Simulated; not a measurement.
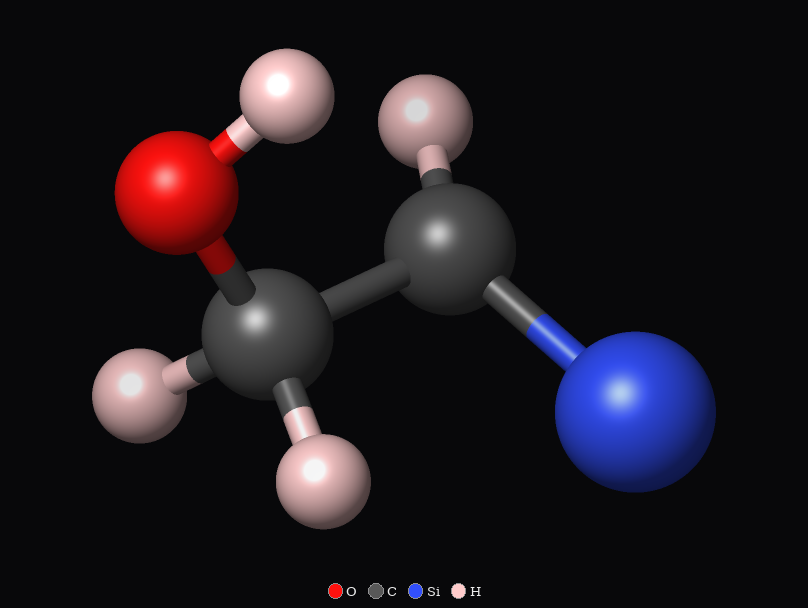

Every bond is drawn as one stick, whatever its order.

Description:

The molecule is C₂H₄OSi. This geometry has C1 symmetry. Coordination: 1 O bent; 1 C tetrahedral; 1 C trigonal planar.

More results for the same structure follow; atom numbers are the same in all pictures, views and colours differ. Computed geometry: PBE0-D4/def2-TZVP optimisation. No frequency run is at hand to confirm it as a minimum.

### Geometry

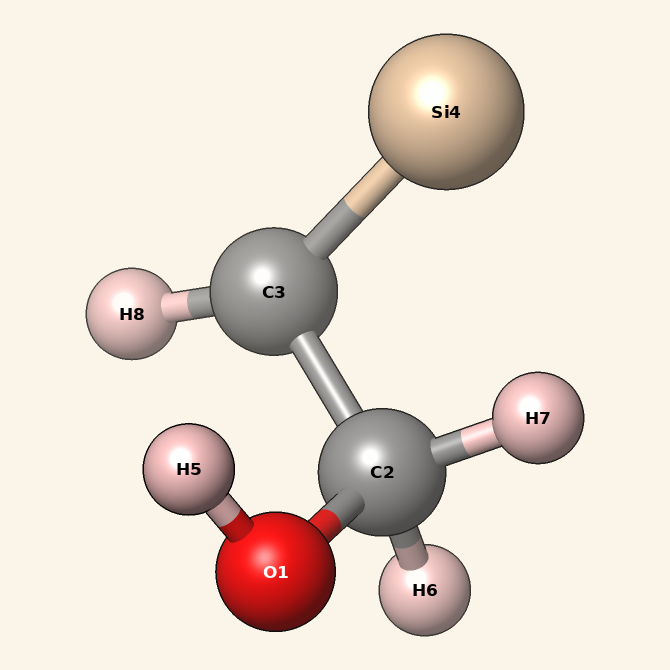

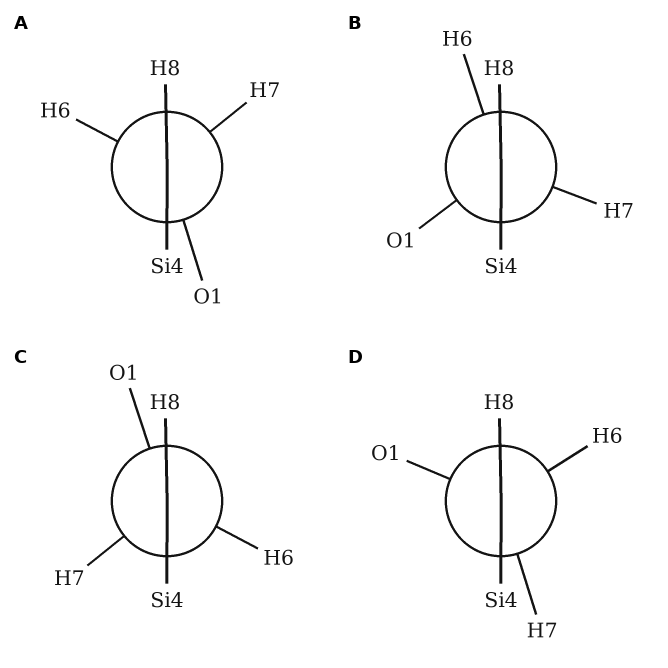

Distant atoms are faded towards the background colour. Bonds that would overlap in a projection are set slightly apart. No frequency run is at hand to confirm it as a minimum.

> Which Newman projection shows the view along C3–C2, with C3 in front?

D. The torsion angle Si4–C3–C2–O1 is 113°, anticlinal.

### Charges

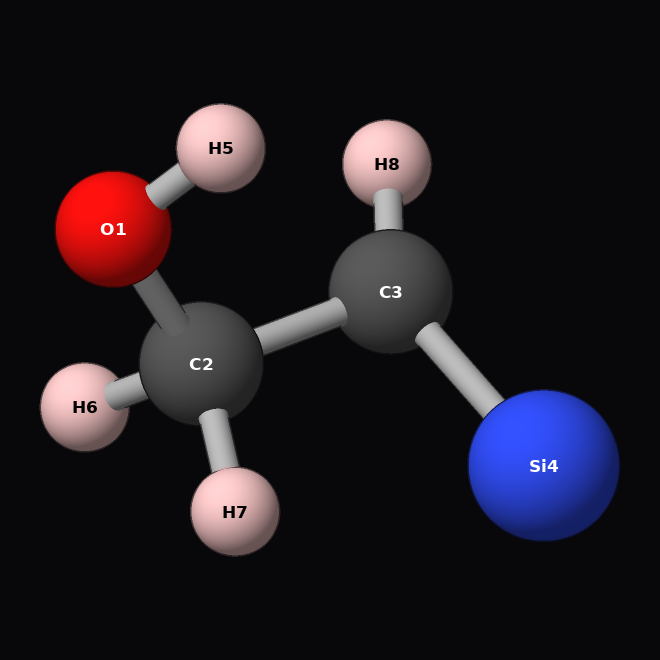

The questions are on Mulliken charges. No frequency run is at hand to confirm it as a minimum. Properties computed with RKS PBE0-D4/def2-TZVP.

> Which atom carries the highest charge (most positive or least negative)?

H5 (0.30 e).

> And the lowest?

O1 (−0.42 e).

Give the Mulliken charges atom by atom.

```json
{"atom": "O1", "value (e)": "−0.42"}
{"atom": "C2", "value (e)": "0.04"}
{"atom": "C3", "value (e)": "−0.37"}
{"atom": "Si4", "value (e)": "0.08"}
{"atom": "H5", "value (e)": "0.30"}
{"atom": "H6", "value (e)": "0.13"}
{"atom": "H7", "value (e)": "0.09"}
{"atom": "H8", "value (e)": "0.15"}
```

### Electronic properties

No frequency run is at hand to confirm it as a minimum. Properties computed with RKS PBE0-D4/def2-TZVPP.

What does the calculation give?

- HOMO energy (Kohn–Sham orbital): −6.67 eV
- LUMO energy (Kohn–Sham orbital): −2.00 eV
- HOMO–LUMO gap: 4.67 eV
- dispersion correction: −13.1 kJ/mol

### Dipole moment

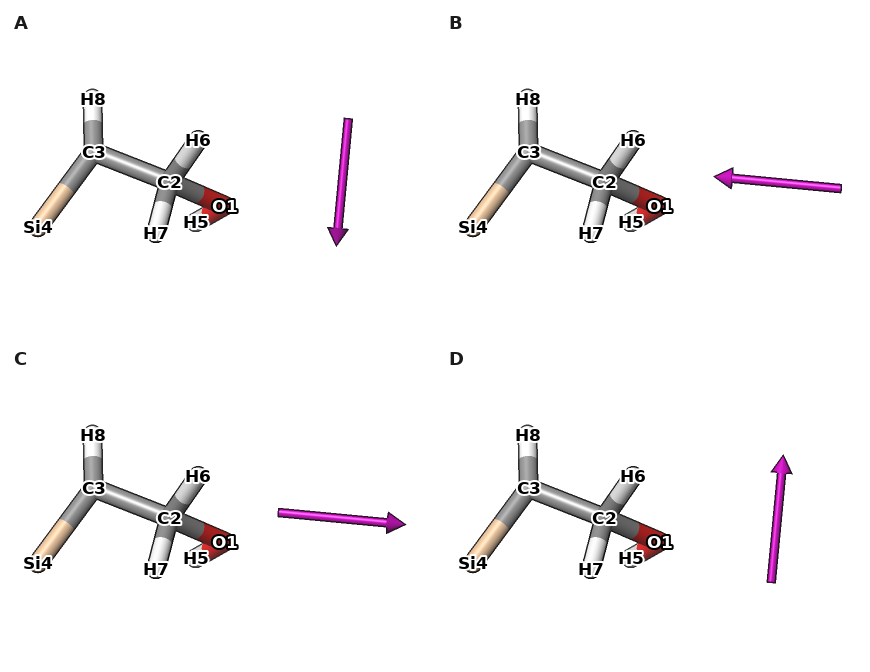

The same molecule four times, each with an arrow. No frequency run is at hand to confirm it as a minimum. Properties computed with RKS PBE0-D4/def2-TZVP.

> Which arrow points along the dipole moment, from the negative to the positive end?

B. The dipole moment is 1.28 D; it points from the side of O1 to the side of Si4 (the outermost atoms at the two ends).

Mulliken values depend strongly on the basis set and can even reverse the polarity of a bond.

Wall time of the runs with 8 atoms in the input: PBE0-D4/def2-TZVPP, 2.4 s; PBE0-D4/def2-TZVP, 28 s. They ran on 2 threads of Arm Neoverse V2. Launch command: `dft run in.yaml --threads 2 --pin off --events-out ev --progress --plain --max-ram 4352MiB`. This isn't a like-for-like benchmark. The hosts were shared, and the program was a development build.
